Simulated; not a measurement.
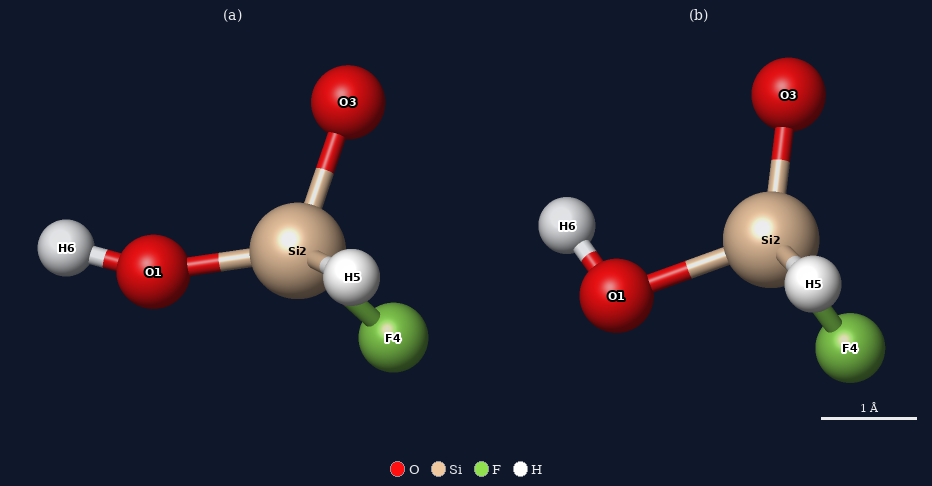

The structure of SiH2O2F (charge −1) before (left) and after (right) a relaxation, at one scale.

Style: ball-and-stick. Shown face on.

Method: RKS PBE-D4/def2-SVPD. Set-up: force threshold 0.03 eV/Å; at most 250 steps.

Question: What changed between the two?

Answer: The energy falls by 1.501 eV in 10 accepted moves (11 points after the start). Largest force component: 7.2 eV/Å at the start, 0.01 eV/Å at the end. The line search rejected the trial step at point 4 of the run, counted from 0. H6 moves most after the best rigid fit: 0.44 Å. Largest moves by element: H 0.44 Å, O 0.28 Å, F 0.15 Å, Si 0.14 Å. Near-neighbour distances that change, for instance: O1–Si2 1.549 → 1.734 Å, Si2–O3 1.687 → 1.587 Å, Si2–F4 1.638 → 1.701 Å, Si2–H5 1.505 → 1.518 Å. Bond angles that change, for instance: Si2–O1–H6 156.7° → 105.7°, O1–Si2–F4 116.5° → 101.2°, O3–Si2–H5 103.8° → 119.0°. Cost: 18 s on 2 threads of Arm Neoverse V2 (shared host).
